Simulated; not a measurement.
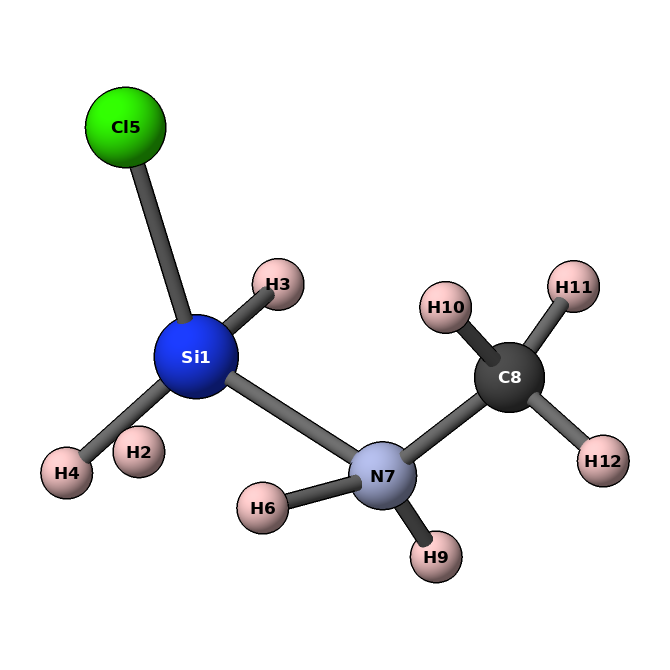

The questions are on Mulliken charges. The geometry was computed by a saddle-point search with PBE0-D4/def2-TZVP. Properties computed with RKS PBE0-D4/def2-TZVP.

List the Mulliken charges.

| atom | value (e) |
| --- | --- |
| Si1 | 0.22 |
| H2 | −0.17 |
| H3 | −0.07 |
| H4 | 0.00 |
| Cl5 | −0.25 |
| H6 | 0.19 |
| N7 | −0.31 |
| C8 | −0.30 |
| H9 | 0.23 |
| H10 | 0.15 |
| H11 | 0.15 |
| H12 | 0.14 |

Mulliken values depend strongly on the basis set and can even reverse the polarity of a bond.

Cost: the run behind this (12 atoms in its input) took 2.3 min of wall time on 4 threads (processor not recorded). The program was a development build.
